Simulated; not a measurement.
# Scatterers in a linear Ti chain, part 7 of 7

Which defect blocks the current most, and in which spin?

DFT PBEsol, plane waves, PAW; relaxation of a chain's period (the session's first sound run).

So far, conductance of the junction (G₀): step 5 (transmission, 14 atoms, cutoff 420 eV, PAW set soft 2) 0.679; step 10 (the open system, 12 atoms, cutoff 500 eV, PAW set dft+soft 2) 0.715.

### 12. A repeat with changed settings

This step: DFT PBEsol, plane waves, PAW; transmission of a junction in a chain; changed: scf.mixing.algorithm = "anderson", scf.mixing.beta = 0.05, scf.mixing.ndim = 4.

System of this step: linear Ti chain, HH set into the chain. The cell holds 14 atoms: 12 Ti and 2 H. Cell: a = 7.500 Å, b = 7.500 Å, c = 32.527 Å, α = 90.0°, β = 90.0°, γ = 90.0°. Regions: held atoms, 7 atoms (7 Ti); free atoms, 7 atoms (5 Ti and 2 H). Vacuum lies along a and b. The structure's axis is c.

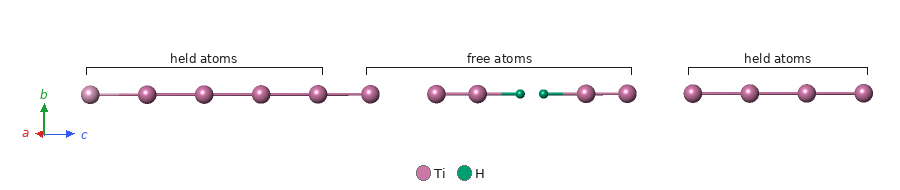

The cell of this step (titanium pink, hydrogen teal). Some periodic images of atoms are drawn too.

The atoms of the transmission run (HH set into the chain) are kept and the input is varied, to see whether the result depends on it. The ELF is not written this time.

input.yaml reads:

```yaml
crystal:
  lattice:
    - [7.5, 0.0, 0.0]
    - [0.0, 7.5, 0.0]
    - [0.0, 0.0, 32.5270591218]
  atoms:
    - { symbol: Ti, position: [0.5, 0.5, 0.0], spin: 1.91 }
    - { symbol: Ti, position: [0.5, 0.5, 0.079482693], spin: 1.91 }
    - { symbol: Ti, position: [0.5, 0.5, 0.158965386], spin: 1.91 }
    - { symbol: Ti, position: [0.5, 0.5, 0.23844808], spin: 1.91 }
    - { symbol: Ti, position: [0.5, 0.5, 0.3115531389], spin: 1.69 }
    - { symbol: Ti, position: [0.5, 0.5, 0.4036145557], spin: 0.12 }
    - { symbol: Ti, position: [0.5, 0.5, 0.4611967295], spin: 0.14 }
    - { symbol: Ti, position: [0.5, 0.5, 0.6125668884], spin: 0.13 }
    - { symbol: Ti, position: [0.5, 0.5, 0.6701811769], spin: 0.12 }
    - { symbol: Ti, position: [0.5, 0.5, 0.76155192], spin: 1.91 }
    - { symbol: Ti, position: [0.5, 0.5, 0.841034614], spin: 1.91 }
    - { symbol: Ti, position: [0.5, 0.5, 0.920517307], spin: 1.91 }
    - { symbol: H, position: [0.5, 0.5, 0.5205709995] }
    - { symbol: H, position: [0.5, 0.5, 0.5532106006] }
magnetization:
  spin_polarized: true
kpoints:
  mp_grid: { grid: [1, 1, 4] }
scf:
  occupations: { method: fermi_dirac, width: 0.05 }
  mixing: { algorithm: anderson, beta: 0.05, ndim: 4 }
hamiltonian:
  xc: pbesol
output:
  transmission:
    e_range: [-2, 2]
    de: 0.035
    kmesh: [1, 1]
    reduced_basis: true
    leads: [[11, 0]]
  dos: { projected: true, e_range: [-4, 3] }
  write_potential: true
  write_density: true
  volumetric_format: npy
```

On the command line:

```
dft run input.yaml --threads 4 --pin off --max-ram 8192MiB --backend cpu --events-out ev --progress --plain --runs-dir out
```

Numbers of over 12 decimals in the logs are rounded to 6 here.

Log:

```text
[...]
Crystal: 14 atoms, lattice volume = 1829.647 Å³
Basis set: ecut = 420 eV, 35765 PW (Γ)
Bands: 97, of which v1, the nominal top of the filled ones, is band 73 counted from 1 (72 counted from 0)
Symmetry: 8 space group operations
[...]
k-points: 3 of 4 (time reversal used)
[...]
Starting moments: Σ|m| = 15.57 μB on 12 of 14 sites
[...]
SCF iter   1: F=—  HF=-29657.009239 eV  |F-HF|=—  |Δ(HF+E_count)|=         —  Δρ=2.00e-2 (↑2.00e-2 ↓1.59e-2)  dr2=4.11e1  dr2_m=1.25e0  M=19.322 μB ∫|m|=19.443 μB  β_m=0.20  ethr=3.10e-3  ⟨swp⟩=8.3  Hψ=2136  notcnv=0
[...]
SCF iter  62: F=-29671.657576 eV  HF=-29671.657576 eV  |F-HF|=3.69e-8  |Δ(HF+E_count)|=  4.73e-10  Δρ=6.57e-7 (↑6.57e-7 ↓5.62e-7)  dr2=6.49e-8  dr2_m=1.58e-9  M=18.619 μB ∫|m|=20.903 μB  ethr=5.12e-11  ⟨swp⟩=1.0  Hψ=606  notcnv=0
SCF 1 converged in 62 iterations: F = -29671.657576 eV  dr2 = 6.49e-8
[...]
transmission: 82 of 492 steps passed
transmission: 123 of 492 steps passed
[...]
transmission: 492 of 492 steps passed
Symmetry: 4 space group operations
[...]
SCF iter   4: F=—  HF=-29671.649530 eV  |F-HF|=—  |Δ(HF+E_count)|=   9.34e-2  Δρ=1.07e-3 (↑1.07e-3 ↓8.71e-4)  dr2=2.65e-1  dr2_m=7.19e-3  M=18.786 μB ∫|m|=20.880 μB  ethr=6.85e-7  ⟨swp⟩=1.0  Hψ=2292  notcnv=0
[...]
this state was not tested for a lower state beside it, because the mixer in use, unlike msr1, does not test its closes by its own steps (another_mixer; see scf.mixing.algorithm and scf.lower_state_search)
SCF converged after 62 iterations
[...]
Magnetization: 18.6186 μB (82.3093 up, 63.6907 down)
Absolute magnetization: 20.9646 μB (∫|ρ↑−ρ↓|, with the PAW one-centre terms)
[...]
Per-site moments (μB) at R_I (Å): [(1.911051, 1.066452), (1.839632, 1.066452), (1.371638, 1.066452), (0.246158, 0.980881), (1.309496, 0.980881), (-0.126254, 0.772604), (-0.125435, 0.772604), (-0.127162, 0.773035), (-0.123043, 0.773035), (1.842289, 1.066452), (1.896288, 1.066452), (1.916896, 1.066452), (-0.000267945, 0.437939), (-0.00113474, 0.437939)]
Free energy (F): -29671.657576 eV
[...]
Internal energy: -29671.423457 eV  (E = F + TS)
E sigma→0 (E₀):  -29671.540517 eV
Entropy (-TS):   -0.234119 eV (-16.723 meV/atom)
Fermi energy:    -1.434484 eV
[...]
--- Band table (eV; the first three rows and the last of 6) ---
  k-point 0 ↑: bands = [... 69 lower, -2.0300, -1.9817, -1.9817, -1.8114, -1.7602, -1.7017, -1.6403, -1.6146, ... 20 higher]
  k-point 1 ↑: bands = [... 69 lower, -1.9994, -1.9835, -1.9835, -1.8114, -1.7602, -1.7017, -1.6722, -1.6403, ... 20 higher]
  k-point 2 ↑: bands = [... 69 lower, -1.9854, -1.9854, -1.8783, -1.8391, -1.8114, -1.7602, -1.7017, -1.6403, ... 20 higher]
  k-point 2 ↓: bands = [... 69 lower, -0.9725, -0.9725, -0.8897, -0.7569, -0.7569, -0.6759, -0.6351, -0.5875, ... 20 higher]
--- Transmission ---
  basis      : 497 plane waves across, 41 finite elements along
  points     : 1, standing for a mesh of 1 x 1
[...]
filled         : 41.5 meV under the level at which it is neutral
    channels       : 6.000000e0 up, 1.000000e0 down
[...]
junction   : crystal 0 to crystal 0, 0.59 to 30.54 Å
    transmission   : 7.167226e-1 up, 5.341324e-1 down
[...]
conductance    : 8.6203e13 S/m² at 300 K (8.6164e13 on every other energy)
[...]
resistance     : 7.3614e-3 Ω µm² beyond half of each lead's own
```

Wall time 2.2 min (4 threads of AMD EPYC 9R45, shared host); peak memory 3.9 GiB; 7.8 min of CPU time.

This step gave:

```
energy at zero smearing                                       : -29671.5405 eV
total moment                                                  : 18.62 μB
absolute moment                                               : 20.96 μB
transmission at the energy nearest the Fermi level, spin up   : 0.7167
transmission at the energy nearest the Fermi level, spin down : 0.5341
step of the lead's Hamiltonian                                : 48.1 meV
conductance of the junction                                   : 0.6258 G₀
```

Table of transmission by energy, zero at the Fermi level:

```
energy (eV)  spin up  spin down
     -2.000  0.00765          0
     -1.790   0.0113          0
     -1.615   0.0178      0.120
     -1.405   0.0397      0.339
     -1.370   0.0464      0.368
     -1.195    0.102     0.0520
     -0.985   0.0915     0.0128
     -0.810    0.273      0.967
     -0.600    0.919      0.808
     -0.495     1.00      0.821
     -0.390    0.955      0.924
     -0.285    0.879      0.994
     -0.215    0.833      0.934
     -0.005    0.717      0.534
      0.205    0.608      0.450
      0.415    0.768      0.238
      0.590    0.383      0.277
      0.800    0.261      0.312
      1.010    0.168      0.320
      1.185  0.00637      0.326
      1.395    0.175      0.370
      1.465    0.760      0.402
      1.605    0.187      0.513
      1.815   0.0580      0.844
```

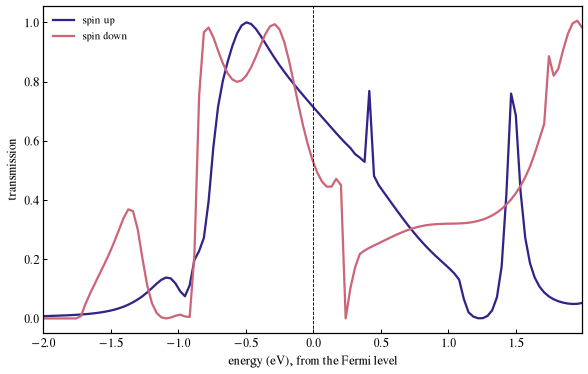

Transmission, plotted against energy.

The open channels of the lead by energy, zero at the Fermi level:

```csv
energy (eV),spin up,spin down
-2.000,1,0
-1.790,1,0
-1.615,3,1
-1.405,3,1
-1.195,4,1
-0.985,4,1
-0.810,4,1
-0.600,4,1
-0.390,5,1
-0.215,6,1
-0.005,6,1
0.205,6,1
0.415,6,4
0.590,5,4
0.800,4,4
1.010,2,4
1.185,1,4
1.395,1,5
1.605,1,6
1.815,1,6
```

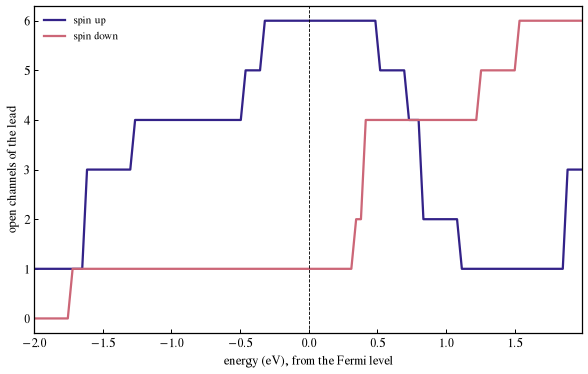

Open channels of the lead, plotted against energy.

Site moment by atom:

| atom | site moment (μB) |
| --- | --- |
| Ti1 | 1.91 |
| Ti2 | 1.84 |
| Ti3 | 1.37 |
| Ti4 | 0.25 |
| Ti5 | 1.31 |
| Ti6 | -0.13 |
| Ti7 | -0.13 |
| Ti8 | -0.13 |
| Ti9 | -0.12 |
| Ti10 | 1.84 |
| Ti11 | 1.90 |
| Ti12 | 1.92 |
| H13 | 0.00 |
| H14 | 0.00 |

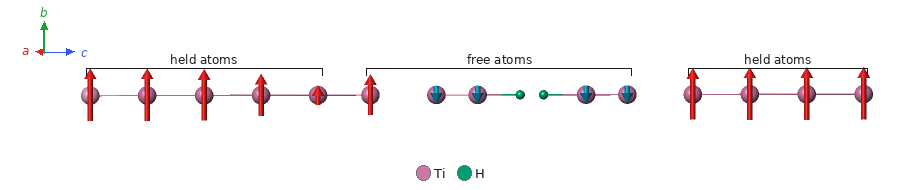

Site moment as arrows, the longest 1.92 μB. Up and down stand for the sign. Arrows give size and sign along the axis of quantisation, drawn up and down the page. Each arrow also spans its atom, so small moments look longer than they are. The two directions have two colours. Some periodic images of atoms are drawn too.

It took 2.2 min against 2.1 min for the run it varies, and the conductance is 0.626 G₀ against 0.679 G₀.

The two runs compared:

```
                                                     quantity  this run  the run it varies  difference
                                            total moment (μB)    18.619             20.627       -2.01
                                         absolute moment (μB)    20.965             20.985     -0.0203
  transmission at the energy nearest the Fermi level, spin up   0.71672            0.71422     0.00250
transmission at the energy nearest the Fermi level, spin down   0.53413            0.57926     -0.0451
                             conductance of the junction (G₀)   0.62582            0.67877     -0.0529
```

The two runs differ clearly in the total moment: 18.6 μB against 20.6 μB.

### 13. Summary of results

| Quantity | Value |
| --- | --- |
| conductance of the perfect wire | 3.50 G₀ |
| conductance, HH set into the chain | 0.679 G₀ |
| thermopower, HH set into the chain | 8.50 μV/K |
| conductance, two Ti replaced by Tc, 2 periods apart | 0.715 G₀ |
| thermopower, two Ti replaced by Tc, 2 periods apart | 5.85 μV/K |

What this shows: The lowest conductance comes with HH set into the chain (0.679 G₀) and the highest with two Ti replaced by Tc, 2 periods apart (0.715 G₀); the error terms are large enough to blur that order. With HH set into the chain, 19 % of the conductance of that run's own lead (3.50 G₀) is left, so it blocks most of the current. A plain interpolation of the computed T(E) gives 0.660 G₀ for that run; the program's 0.679 G₀ comes from its own average, which also places band edges between the computed energies. With two Ti replaced by Tc, 2 periods apart, 20 % of the conductance of that run's own lead (3.50 G₀) is left, so it blocks most of the current. The transmission with S placed at the side, top site was not obtained (crashed). Transport is coherent and elastic here: the atoms are frozen, so scattering by vibrations plays no part. With S placed at the side, top site several atoms of the wire itself moved far in the relaxation, so the changed stretch between the held leads may scatter as well as the defect. Adsorbates are named by the site where they were placed; the distances after each relaxation show where they ended. The free region is short: held atoms still bear up to 1.0 eV/Å after a relaxation, and in that cell it isn't centred on the defect. No search over magnetic orders was made; another may lie lower. In 3 runs the program finds the step of the lead's Hamiltonian too large, so longer leads may change the transmission. One term of the program's error estimate for a conductance, of a junction or of the perfect wire, reaches 22 % in this session. For the perfect chain only parallel moments were started; its antiparallel and spiral orders were not tested. The lead's cell of one atom keeps the chain straight and evenly spaced; a zigzag or dimerised form may lie lower.

[Logs are printed without paths, hosts, clocks, repeated set-up lines and the standing remarks that a program may print on its own settings, such as how far it seeks lower states.]

[Hosts, paths, dates, database ids (printed as entryN), source tags and the programs' standing remarks are cut or masked in the printed files.]
